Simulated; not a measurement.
# ZnO4: from a guess to a relaxed structure, part 3 of 3

Aim: relax a trial structure of ZnO4 and see where it ends.

DFT PBE, scalar-relativistic, plane waves, PAW.

## (6) Final relaxation

The end of the coarse run is made exact in the group found at a tolerance of 0.06 Å and reduced to its primitive cell.

Contents of input.yaml:

```yaml
crystal:
  lattice:
    - [3.5939497847, 0.0, 0.0]
    - [0.0, 3.5939497847, 0.0]
    - [0.0, 0.0, 3.5939497847]
  atoms:
    - { symbol: Zn, position: [0.5, 0.5, 0.5] }
    - { symbol: O, position: [0.0, 0.0, 0.0] }
    - { symbol: O, position: [0.5, 0.0, 0.0], spin: 0.19 }
    - { symbol: O, position: [0.0, 0.5, 0.0], spin: 0.19 }
    - { symbol: O, position: [0.0, 0.0, 0.5], spin: 0.19 }
basis:
  ecutwfc: 420
kpoints:
  mp_grid: { grid: [10, 10, 10] }
hamiltonian:
  xc: pbe
scf:
  occupations: { method: gaussian, width: 0.1 }
output:
  forces: true
  stress: true
  eigenvalues: true
  populations: true
  write_density: true
  write_potential: true
  elf: true
  volumetric_format: npy
magnetization:
  spin_polarized: true
relax:
  adjacent_minimum: "off"
  f_tol: 0.01
  max_steps: 80
  cell: { stress_tol: 0.05 }
```

Launch:

```console
dft run input.yaml --threads 1 --pin off --max-ram 2560MiB --backend cpu --events-out ev --progress --plain --runs-dir out
```

The program printed:

```text
Warning: RAYON_NUM_THREADS=1 ignored (pool sized by the plan → 1); use --threads N
Engine: dft, x86_64-unknown-linux-gnu
Pseudopotentials: kind: paw
Pseudopotential: Zn, paw, valence charge 12, recommended cutoff 420 eV (normal), Zn.paw
Pseudopotential: O, paw, valence charge 6, recommended cutoff 420 eV (normal), O.paw
Functional definition: PBE
  parameter kappa = 0.804
  parameter beta = 0.06672455060314922
  exchange = pbe_x(kappa = kappa, mu = beta*pi^2/3)
  correlation = pbe_c(beta = beta)
Crystal: 5 atoms, lattice volume = 46.421 Å³
Basis set: ecut = 420 eV, 925 PW (Γ), exchange–correlation on 50×50×50 points (8 copies of the dense FFT grid, shifted against one another)
Bands: 24, of which v1, the nominal top of the filled ones, is band 18 counted from 1 (17 counted from 0)
Symmetry: 48 space group operations
Space group: Pm-3m (ITA 221), of the structure as read, at distance tolerance 3.6e-5 Å
Magnetic group: BNS 221.92 (UNI 1594), of the structure as read, at distance tolerance 3.6e-5 Å
k-points: 56 of 1000
Non-local potential: Zn, projectors of the file, l = 0: 2, l = 1: 2, l = 2: 3, l = 3: 1
Non-local potential: O, projectors of the file, l = 0: 2, l = 1: 2, l = 2: 1
PAW form: soft (Blöchl's): semilocal exchange-correlation on the pseudo side does not see the compensation charge
PAW one-centre angular grid: Zn, 590 points (default); XC on 64 Gauss nodes
PAW one-centre angular grid: O, 110 points (default); XC on 64 Gauss nodes
Initial density: superposition of atomic densities (chi_scale 0.1, normalization cell, long waves kept (reshape's long-wave potential 0.04 eV rms))
Starting moments: Σ|m| = 0.57 μB on 3 of 5 sites
Initial wavefunctions: pseudopotential atomic-orbital guess
Functional: x = pbe(κ = 0.804, μ = 0.2195149727645171), c = pbe(β = 0.06672455060314922)
SCF iter   1: F=—  HF=-5577.188125 eV  |F-HF|=—  |Δ(HF+E_count)|=         —  Δρ=1.04e-1 (↑9.92e-2 ↓1.04e-1)  dr2=1.84e1  dr2_m=6.22e-2  M=0.028 μB ∫|m|=0.179 μB  β_m=0.30  ethr=3.10e-3  ⟨swp⟩=5.1  Hψ=11396  notcnv=0
preconditioner: auto → Kerker (q_TF=auto, 2.615 Å⁻¹)  [metal: Δε(μ)=0.060 eV  Ē_g=12.805 eV  σ=0.100 eV  W_gap=0.33  n_scr=18 (ndim 8)  ℏωp=32.7 eV  f_vac=0.000  D(μ)=0.37/eV (n_scr^D=0)]
spin=Collinear: Kerker preconditioning applied to the charge; magnetization (m = ρ↑ − ρ↓) channel mixes plain (no charge-response kernel on spin).
SCF iter   2: F=—  HF=-5575.147436 eV  |F-HF|=—  |Δ(HF+E_count)|=    2.04e0  Δρ=5.89e-2 (↑5.89e-2 ↓5.57e-2)  dr2=2.45e0  dr2_m=2.94e-3  M=0.291 μB ∫|m|=0.375 μB  β_m=0.30  ethr=3.10e-3  ⟨swp⟩=2.9  Hψ=6411  notcnv=0  defer=162
SCF iter   3: F=—  HF=-5574.752718 eV  |F-HF|=—  |Δ(HF+E_count)|=   3.95e-1  Δρ=3.50e-2 (↑3.50e-2 ↓3.20e-2)  dr2=9.05e-1  dr2_m=1.79e-3  M=0.287 μB ∫|m|=0.373 μB  β_m=0.30  ethr=3.10e-3  ⟨swp⟩=2.0  Hψ=4017  notcnv=0  defer=164
SCF iter   4: F=—  HF=-5574.445839 eV  |F-HF|=—  |Δ(HF+E_count)|=   3.07e-1  Δρ=1.08e-2 (↑1.08e-2 ↓1.08e-2)  dr2=2.48e-1  dr2_m=1.33e-3  M=0.265 μB ∫|m|=0.356 μB  β_m=0.30  ethr=2.51e-3  ⟨swp⟩=2.8  Hψ=4837  notcnv=0  defer=164
SCF iter   5: F=—  HF=-5574.396570 eV  |F-HF|=—  |Δ(HF+E_count)|=   4.93e-2  Δρ=5.21e-3 (↑4.33e-3 ↓5.21e-3)  dr2=2.01e-2  dr2_m=6.81e-4  M=0.261 μB ∫|m|=0.347 μB  β_m=0.30  ethr=6.89e-4  ⟨swp⟩=2.2  Hψ=4250  notcnv=0  defer=160
SCF iter   6: F=—  HF=-5574.403029 eV  |F-HF|=—  |Δ(HF+E_count)|=   6.46e-3  Δρ=4.59e-3 (↑4.50e-3 ↓4.59e-3)  dr2=2.10e-2  dr2_m=4.67e-4  M=0.254 μB ∫|m|=0.337 μB  β_m=0.30  ethr=5.59e-5  ⟨swp⟩=2.6  Hψ=4773  notcnv=0  defer=160
SCF iter   7: F=—  HF=-5574.402661 eV  |F-HF|=—  |Δ(HF+E_count)|=   3.68e-4  Δρ=3.32e-3 (↑3.17e-3 ↓3.32e-3)  dr2=2.08e-2  dr2_m=3.57e-4  M=0.249 μB ∫|m|=0.331 μB  β_m=0.30  ethr=5.59e-5  ⟨swp⟩=2.0  Hψ=4594  notcnv=0  defer=156
SCF iter   8: F=—  HF=-5574.398520 eV  |F-HF|=—  |Δ(HF+E_count)|=   4.14e-3  Δρ=1.22e-3 (↑1.22e-3 ↓7.48e-4)  dr2=5.42e-4  dr2_m=2.62e-4  M=0.246 μB ∫|m|=0.324 μB  β_m=0.30  ethr=5.59e-5  ⟨swp⟩=1.6  Hψ=4018  notcnv=0  defer=141
SCF iter   9: F=—  HF=-5574.398640 eV  |F-HF|=—  |Δ(HF+E_count)|=   1.20e-4  Δρ=1.10e-3 (↑1.10e-3 ↓6.10e-4)  dr2=4.69e-4  dr2_m=2.14e-4  M=0.242 μB ∫|m|=0.318 μB  β_m=0.30  ethr=1.50e-6  ⟨swp⟩=2.8  Hψ=4567  notcnv=0  defer=141
SCF iter  10: F=—  HF=-5574.398708 eV  |F-HF|=—  |Δ(HF+E_count)|=   6.84e-5  Δρ=6.84e-4 (↑6.75e-4 ↓6.84e-4)  dr2=1.99e-5  dr2_m=1.83e-4  M=0.238 μB ∫|m|=0.312 μB  β_m=0.30  ethr=1.30e-6  ⟨swp⟩=2.0  Hψ=3779  notcnv=0  defer=141
SCF iter  11: F=—  HF=-5574.398800 eV  |F-HF|=—  |Δ(HF+E_count)|=   9.24e-5  Δρ=6.34e-4 (↑6.11e-4 ↓6.34e-4)  dr2=4.22e-6  dr2_m=1.63e-4  M=0.234 μB ∫|m|=0.306 μB  β_m=0.30  ethr=5.52e-8  ⟨swp⟩=2.1  Hψ=4402  notcnv=0  defer=141
SCF iter  12: F=—  HF=-5574.398839 eV  |F-HF|=—  |Δ(HF+E_count)|=   3.90e-5  Δρ=5.92e-4 (↑5.92e-4 ↓5.85e-4)  dr2=1.77e-6  dr2_m=1.47e-4  M=0.230 μB ∫|m|=0.300 μB  β_m=0.30  ethr=1.17e-8  ⟨swp⟩=2.3  Hψ=4390  notcnv=0  defer=141
SCF iter  13: F=—  HF=-5574.398871 eV  |F-HF|=—  |Δ(HF+E_count)|=   3.21e-5  Δρ=5.63e-4 (↑5.63e-4 ↓5.63e-4)  dr2=1.21e-7  dr2_m=1.35e-4  M=0.227 μB ∫|m|=0.295 μB  β_m=0.30  ethr=4.91e-9  ⟨swp⟩=2.0  Hψ=4477  notcnv=0  defer=141
Mixer restart at iter 13: flushing history
spin-set hold released at iteration 13 (site moments contracting): the magnetisation degrees of freedom join the quasi-Newton model from the next iteration; the mixer history was flushed
SCF iter  14: F=—  HF=-5574.398902 eV  |F-HF|=—  |Δ(HF+E_count)|=   3.01e-5  Δρ=5.43e-4 (↑5.41e-4 ↓5.43e-4)  dr2=6.64e-8  dr2_m=1.25e-4  M=0.223 μB ∫|m|=0.289 μB  β_m=0.13  ethr=3.36e-10  ⟨swp⟩=2.4  Hψ=4710  notcnv=0  defer=141
SCF iter  15: F=—  HF=-5574.398990 eV  |F-HF|=—  |Δ(HF+E_count)|=   8.87e-5  Δρ=4.94e-4 (↑4.94e-4 ↓4.78e-4)  dr2=2.18e-7  dr2_m=1.00e-4  M=0.211 μB ∫|m|=0.272 μB  β_m=0.15  ethr=1.85e-10  ⟨swp⟩=3.0  Hψ=6501  notcnv=0  defer=141
SCF iter  16: F=—  HF=-5574.399083 eV  |F-HF|=—  |Δ(HF+E_count)|=   9.23e-5  Δρ=4.52e-4 (↑4.19e-4 ↓4.52e-4)  dr2=1.02e-6  dr2_m=8.04e-5  M=0.196 μB ∫|m|=0.250 μB  β_m=0.29  ethr=1.85e-10  ⟨swp⟩=3.4  Hψ=6618  notcnv=0  defer=141
SCF iter  17: F=—  HF=-5574.399061 eV  |F-HF|=—  |Δ(HF+E_count)|=   2.16e-5  Δρ=3.26e-4 (↑3.26e-4 ↓3.24e-4)  dr2=4.53e-7  dr2_m=4.47e-5  M=0.150 μB ∫|m|=0.187 μB  β_m=0.74  ethr=1.85e-10  ⟨swp⟩=4.0  Hψ=7700  notcnv=0  defer=141
SCF iter  18: F=—  HF=-5574.399271 eV  |F-HF|=—  |Δ(HF+E_count)|=   2.10e-4  Δρ=2.31e-4 (↑2.16e-4 ↓2.31e-4)  dr2=1.62e-6  dr2_m=2.05e-5  M=0.075 μB ∫|m|=0.089 μB  β_m=0.87  ethr=1.85e-10  ⟨swp⟩=4.4  Hψ=8589  notcnv=0  defer=141
SCF iter  19: F=—  HF=-5574.399332 eV  |F-HF|=—  |Δ(HF+E_count)|=   6.14e-5  Δρ=1.27e-4 (↑1.27e-4 ↓1.15e-4)  dr2=3.83e-6  dr2_m=4.62e-6  M=0.039 μB ∫|m|=0.046 μB  β_m=0.84  ethr=1.85e-10  ⟨swp⟩=4.0  Hψ=7413  notcnv=0  defer=141
SCF iter  20: F=—  HF=-5574.399348 eV  |F-HF|=—  |Δ(HF+E_count)|=   1.58e-5  Δρ=4.06e-5 (↑3.42e-5 ↓4.06e-5)  dr2=1.75e-6  dr2_m=7.81e-8  M=-0.006 μB ∫|m|=0.007 μB  β_m=0.74  ethr=1.85e-10  ⟨swp⟩=4.1  Hψ=7719  notcnv=0  defer=141
SCF iter  21: F=—  HF=-5574.399348 eV  |F-HF|=—  |Δ(HF+E_count)|=   1.30e-7  Δρ=2.66e-5 (↑2.66e-5 ↓2.10e-5)  dr2=6.54e-7  dr2_m=8.57e-9  M=-0.001 μB ∫|m|=0.002 μB  β_m=0.61  ethr=1.85e-10  ⟨swp⟩=3.2  Hψ=5684  notcnv=0  defer=141
SCF iter  22: F=—  HF=-5574.399348 eV  |F-HF|=—  |Δ(HF+E_count)|=   7.81e-8  Δρ=6.73e-6 (↑6.73e-6 ↓4.42e-6)  dr2=2.44e-8  dr2_m=1.52e-9  M=-0.000 μB ∫|m|=0.001 μB  β_m=0.80  ethr=1.85e-10  ⟨swp⟩=9.3  Hψ=17096  notcnv=0
SCF iter  23: F=—  HF=-5574.399348 eV  |F-HF|=—  |Δ(HF+E_count)|=  3.79e-10  Δρ=1.18e-6 (↑1.18e-6 ↓8.39e-7)  dr2=8.31e-10  dr2_m=5.26e-11  M=-0.000 μB ∫|m|=0.000 μB  β_m=0.90  ethr=6.77e-11  ⟨swp⟩=6.1  Hψ=12913  notcnv=0
SCF iter  24: F=-5574.399348 eV  HF=-5574.399348 eV  |F-HF|=2.46e-11  |Δ(HF+E_count)|=  1.28e-10  Δρ=2.08e-7 (↑2.08e-7 ↓1.36e-7)  dr2=5.11e-11  dr2_m=1.56e-12  M=-0.000 μB ∫|m|=0.000 μB  ethr=2.31e-12  ⟨swp⟩=5.8  Hψ=11661  notcnv=0
WARN: the starting moments were not kept: the SCF closed with an absolute magnetisation of 2.0e-5 μB, where they sum to 0.57 μB in size (3 sites). That is at most 0.1 of that sum. Measured as dr2_m measures the in/out step, that magnetisation stands 1.4e-10 eV from none, at or under the dr2_threshold of 1.0e-7 eV: it is no larger than a step whose dr2_m would equal this threshold. The system may hold no moment; this SCF shows only that its start led to no more than that. To try another start: raise the starting moments (crystal.atoms[].spin, magnetization.per_species, magnetization.initial_magnetization, or on a non-collinear deck that types none of these the spinor_matrix: blocks that start its atoms; where the total moment is fixed, keep their sum and leave initial_magnetization as it is; typed ones take the place of any that the run laid by itself, positive ones on a crystal's lanthanoids without a Hubbard term where scf.initial_density.shell_occupations: [] is typed) or, if the notice of its spin-set hold's release reads "site moments contracting" or "site moments show no strong build", lengthen the hold (scf.mixing.spin_hold: { on: { confirm: 4 } }). Each may lead to a state that holds a moment. A second SCF, from the converged charge density, with the starting moments and any scf.initial_density.shell_occupations laid on it anew, would have followed, and was not run: the deck does not ask for one (magnetization.retry_lost_moments is false, the default). To let it run, set magnetization.retry_lost_moments: true and run the deck again, where that key's refused combinations let it; where memory then withholds it, that run's warning says so.
SCF 1 converged in 24 iterations: F = -5574.399348 eV  dr2 = 5.11e-11
relax step   1: F+E_penalty+E_count = -5574.39934816 eV  Δ(F+E_penalty+E_count) = +0.000e0 eV  max|allowed force component| = 1.065e-29 eV/Å  Δτ_max = 0.0000 Å  P = -1.639 GPa  Ω = 46.421 Å³  (24 SCF iters, dr2 threshold 1.00e-7 eV, accepted)
[... 26 lines left out ...]
relax step   2: F+E_penalty+E_count = -5574.40431937 eV  Δ(F+E_penalty+E_count) = -4.971e-3 eV  max|allowed force component| = 8.046e-30 eV/Å  Δτ_max = 0.0000 Å  P = -0.537 GPa  Ω = 46.072 Å³  energy of the carried Pulay correction = +2.596e-3 eV  (11 SCF iters, dr2 threshold 5.00e-7 eV, accepted)
[... 23 lines left out ...]
relax step   3: F+E_penalty+E_count = -5574.40585786 eV  Δ(F+E_penalty+E_count) = -1.538e-3 eV  max|allowed force component| = 3.787e-29 eV/Å  Δτ_max = 0.0000 Å  P = +0.008 GPa  Ω = 45.904 Å³  energy of the carried Pulay correction = +3.856e-3 eV  (11 SCF iters, dr2 threshold 5.00e-7 eV, accepted)
[... 14 lines left out ...]
relax step   4: F+E_penalty+E_count = -5574.40222646 eV  Δ(F+E_penalty+E_count) = +3.631e-3 eV  max|allowed force component| = 2.693e-29 eV/Å  Δτ_max = 0.0000 Å  P = -0.129 GPa  Ω = 45.904 Å³  stress off target by 1.29e-1 GPa  SCF on the basis re-selected at this cell (its energy is not comparable with the rows above)  (7 SCF iters)
[... 22 lines left out ...]
relax step   5: F+E_penalty+E_count = -5574.40253786 eV  Δ(F+E_penalty+E_count) = -3.114e-4 eV  max|allowed force component| = 1.842e-29 eV/Å  Δτ_max = 0.0000 Å  P = -0.004 GPa  Ω = 45.865 Å³  energy of the carried Pulay correction = +2.951e-4 eV  (10 SCF iters, accepted)
[... 10 lines left out ...]
relax step   6: F+E_penalty+E_count = -5574.40222816 eV  Δ(F+E_penalty+E_count) = +3.097e-4 eV  max|allowed force component| = 7.862e-30 eV/Å  Δτ_max = 0.0000 Å  P = -0.009 GPa  Ω = 45.865 Å³  stress off target by 9.47e-3 GPa  SCF on the basis re-selected at this cell (its energy is not comparable with the rows above)  (5 SCF iters)
basis re-selected at this cell: Δ(F+E_penalty+E_count) = +3.097e-4 eV, ΔP = -0.006 GPa vs the last step (what re-selecting the basis moved, of the pressure what is left beyond the Pulay correction that the steps carried, after the strain that the cell walked since its last selection, with what the two solves' SCF thresholds leave and, on support functions, any second-order correction that the steps lacked; it is no measure of the basis error at this ecutwfc). This SCF's stress stands 9.47e-3 GPa from its target on what of the cell is left free (relax.cell.stress_tol is 5.00e-2 GPa) and its largest allowed force component is 7.86e-30 eV/Å (relax.f_tol is 1.00e-2 eV/Å): within both
SCF converged after 5 iterations
Magnetization: 0.0001 μB (18.0000 up, 18.0000 down)
Absolute magnetization: 0.0001 μB (∫|ρ↑−ρ↓|, with the PAW one-centre terms)
Spin contamination: 0.0000 ħ² per cell (⟨S²⟩ above its minimum at these occupations)
Per-site moments (μB) at R_I (Å): [(-1.4631365506439685e-6, 1.0440826300345871), (-4.562186556741668e-6, 0.7382779078165418), (2.5337769498368143e-5, 0.7382779078165418), (2.5337769498198157e-5, 0.7382779078165418), (2.5337769498402496e-5, 0.7382779078165418)]
Free energy (F): -5574.402228 eV
Harris-Foulkes:  -5574.402228 eV  (|F-HF|=1.36e-11)
Internal energy: -5574.388632 eV  (E = F + TS)
E sigma→0 (E₀):  -5574.395430 eV
Entropy (-TS):   -0.013596 eV (-2.719 meV/atom)
Fermi energy:    6.972391 eV
--- Per-component energies (eV) ---
  E_band       = -0.561959
  E_kinetic    = 811.200798
  E_local      = -2614.013254  (includes V_loc(G=0)·N_el)
  E_nonlocal   = 815.606246
  E_hartree    = 975.927912
  E_xc         = -424.523547
  E_vxc        = -418.501762  (∫ρ·V_xc dr)
  E_paw        = -2461.808338  (= ΣΔE_a)
  E_vpaw       = -546.718494  (= ΣTr[D̂ρ^β])
  E_aug_tail   = 0.008656  (compensation charges beyond the density's cutoff)
  E_ewald      = -2676.787107
  E_smearing   = -0.013596  (= −TS)
  E_closure    = 0.000000  (closes the sum)
  Σ components = -5574.402228   (vs F -5574.402228, Δ=0.00e0)
--- Forces (eV/Å), atoms counted from 1 ---
  atom   1  Zn    -0.00000000    -0.00000000     0.00000000
  atom   2  O     -0.00000000    -0.00000000     0.00000000
  atom   3  O     -0.00000000    -0.00000000     0.00000000
  atom   4  O     -0.00000000     0.00000000    -0.00000000
  atom   5  O      0.00000000     0.00000000     0.00000000
  max |Σ_I F_I| component: 8.02e-30 eV/Å
--- Stress (GPa, compression-positive) ---
       -0.009472      -0.000000      -0.000000
       -0.000000      -0.009472       0.000000
        0.000000       0.000000      -0.009472
  P = ⅓ Tr σ = -0.0095 GPa (-0.095 kbar)
--- Band table (eV; the first three rows and the last of 112) ---
  k-point 0 ↑: bands = ["-15.5667", "-9.1830", "-9.1830", "-6.8171", "-1.3654", "-1.3654", "-1.3654", "1.6590", "1.6590", "1.7212", "1.7212", "1.7212", "5.5281", "5.5281", "5.5281", "5.9168", "5.9168", "5.9168", "7.9267", "11.2027", "11.2027", "11.2027", "19.5921", "19.5921"]
  k-point 1 ↑: bands = ["-15.5173", "-9.3098", "-9.1763", "-6.9429", "-1.3431", "-1.3431", "-0.9616", "1.6327", "1.6700", "1.7133", "1.7133", "1.7218", "5.2195", "5.5037", "5.5037", "5.9003", "5.9031", "5.9031", "8.3431", "10.9080", "11.2033", "11.2033", "18.4548", "19.3734"]
  k-point 2 ↑: bands = ["-15.3795", "-9.6738", "-9.1586", "-7.1598", "-1.2834", "-1.2834", "0.0554", "1.5635", "1.6954", "1.6954", "1.6997", "1.7236", "4.6693", "5.3807", "5.3807", "5.8585", "5.9266", "5.9266", "9.2283", "10.0775", "11.2077", "11.2077", "17.0942", "18.9054"]
  k-point 55 ↓: bands = ["-13.3116", "-10.5033", "-10.5033", "-10.5033", "1.7763", "1.7763", "1.7763", "1.7935", "1.7935", "2.3125", "2.3125", "2.3125", "4.7930", "4.7930", "4.7930", "5.9806", "5.9806", "6.8780", "7.2097", "7.2097", "7.2097", "8.6535", "18.0398", "18.0398"]
--- Relaxed structure (4 steps of the walk, 4 accepted, 2 SCFs on fresh bases) ---
  F+E_penalty+E_count = -5574.40222816 eV   max|allowed force component| = 7.862e-30 eV/Å   (the final SCF, on the basis selected at the relaxed cell)
  cell:  # Å, volume = 45.8646 Å³
    - [3.5795292500195965, 5.45178606653366e-34, 6.419766481290786e-35]
    - [1.3155505844082602e-33, 3.5795292500195965, 0.0]
    - [6.419766481290786e-35, 0.0, 3.5795292500195965]
  atoms:
    - { symbol: Zn, position: [0.5, 0.5, 0.5] }
    - { symbol: O, position: [1.897912406994301e-36, 4.483120299373858e-37, 2.6514952743758776e-37] }
    - { symbol: O, position: [0.5, 5.582095314371169e-38, 5.582095314947284e-38] }
    - { symbol: O, position: [-2.567763844698383e-36, 0.5, -1.3955238281339063e-38] }
    - { symbol: O, position: [-3.12597337615961e-36, -5.233214369101857e-39, 0.5] }
--- Löwdin populations: 5 sites ---
  site symbol       q [e]    m [muB]
     0     Zn     10.5571    -0.0000
     1      O      5.8140    -0.0000
     2      O      6.4827     0.0000
     3      O      6.4827     0.0000
     4      O      6.4827     0.0000
  spilling = 0.005020 (of n_electrons = 36.000000)
```

Run time: 2.6 min. Hardware: 1 thread of AMD EPYC (Zen 3), shared host; peak memory 0.42 GiB.

The steps of the relaxation:

| step | E - E(step 1) (eV/cell) | largest force component (eV/Å) | pressure (GPa) | volume (Å³) |
| --- | --- | --- | --- | --- |
| 1 | 0.0000 | 0.0000 | -1.64 | 46.42 |
| 2 | -0.0050 | 0.0000 | -0.54 | 46.07 |
| 3 | -0.0065 | 0.0000 | 0.01 | 45.90 |
| 4 | -0.0029 | 0.0000 | -0.13 | 45.90 |
| 5 | -0.0032 | 0.0000 | 0.00 | 45.86 |
| 6 | -0.0029 | 0.0000 | -0.01 | 45.86 |

Step 1 is the start. Steps 4, 6 each repeat the geometry before them on a plane-wave basis chosen anew, so the energy can jump there without any move.

|  | before | after | change |
| --- | --- | --- | --- |
| a (Å) | 3.594 | 3.580 | -0.4 % |
| b (Å) | 3.594 | 3.580 | -0.4 % |
| c (Å) | 3.594 | 3.580 | -0.4 % |
| volume (Å³/atom) | 9.28 | 9.17 | -1.2 % |
| shortest distance (Å) | 1.797 | 1.790 | -0.4 % |
| space group (0.01 Å) | Pm-3m | Pm-3m | same |

The run keeps the 48 symmetry operations of the start, so it could not have lowered the symmetry.

By site:

```tsv
atom	Löwdin electrons
Zn1	10.56
O2	5.81
O3	6.48
O4	6.48
O5	6.48
```

The Löwdin counts miss 0.18 of the 36 electrons, which the atomic orbitals do not span, so they are no charges.

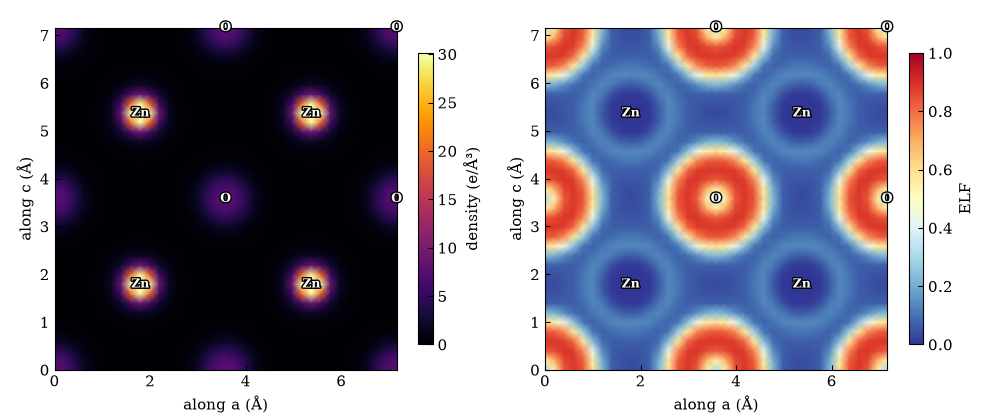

Density (left) and ELF (right) in a lattice plane of the grid's cell (edges 3.58 and 3.58 Å, at 0.500 of the third edge), which holds Zn and O. Only atoms in the plane are labelled; the density scale stops at 30.12 e/Å³. Both are smooth fields of the valence electrons: close to the nuclei they are not physical.

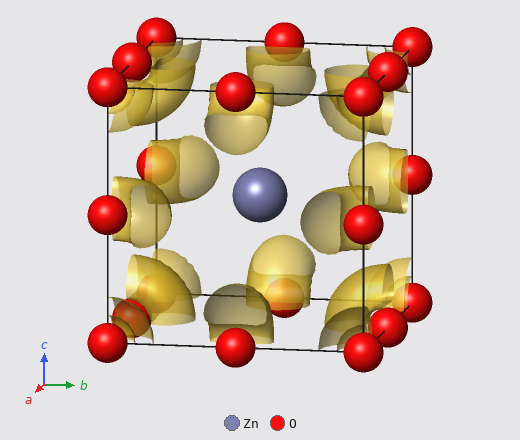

Surface of ELF = 0.75, drawn in one cell.

The highest ELF values outside the cores: 0.89 beside O, off the lines to its neighbours, 0.6 Å from O; 0.81 in the shell around O, 0.6 Å from O.

## (7) Summary of results

What follows sums up all 3 parts. Changes of volume or cell count from the first structure of part 1.

| quantity | value |
| --- | --- |
| symmetry at the end (tolerance 0.05 Å) | space group Pm-3m (No. 221) |
| conventional cell | a = 3.580 Å, b = 3.580 Å, c = 3.580 Å, α = 90.00°, β = 90.00°, γ = 90.00° |
| volume | 9.17 Å³/atom |
| energy over the elements (uncorrected; H, N, O, F and Cl as molecules) | +0.90 eV/atom |
| gap on the mesh | none (metal) |

The space group Pm-3m (No. 221) is kept, and the volume per atom shrinks by 22.1 % from the first guess. The formation energy is positive, so the separate elements lie lower. No finished test with a distortion of lower symmetry is shown, so the end may be a saddle point. Other magnetic orders were not searched.
